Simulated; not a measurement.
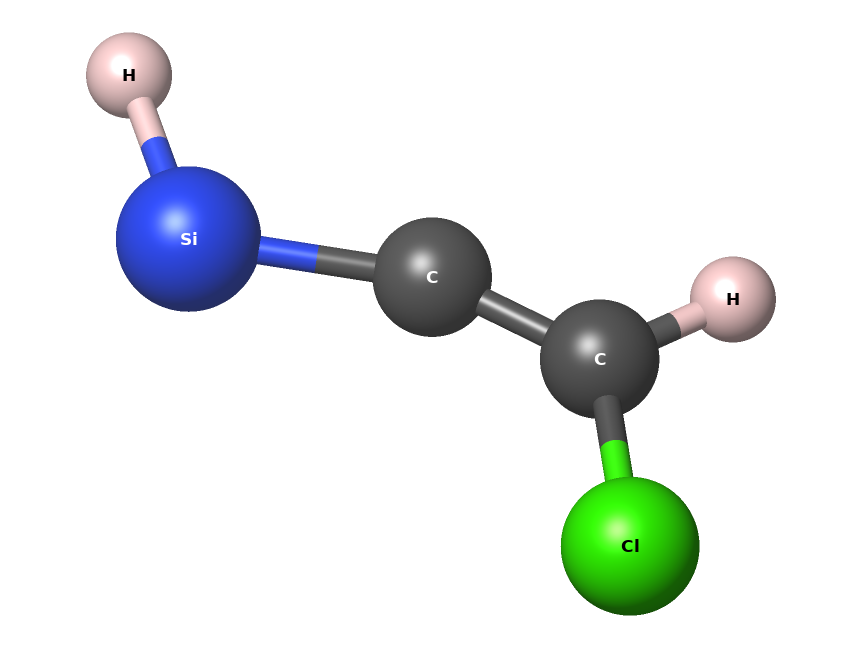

A ball-and-stick model of a molecule.

State: charge +1, singlet. Computed geometry: PBE-D4/def2-SVP optimisation. No frequency run is at hand to confirm it as a minimum.

Give the formula.

C₂H₂ClSi⁺, 6 atoms: 2 carbon, 2 hydrogen, 1 chlorine and 1 silicon.

How many sets of symmetry-equivalent atoms are there?

6: 1 Si, 1 C, 1 C, 1 Cl, 1 H, 1 H.

Give the symmetry (Schoenflies symbol).

Cs.

Cost: the calculation behind this (6 atoms in its input) needed 18 s of wall time on 2 threads of Arm Neoverse V1. The host was shared, and the program was a development build.
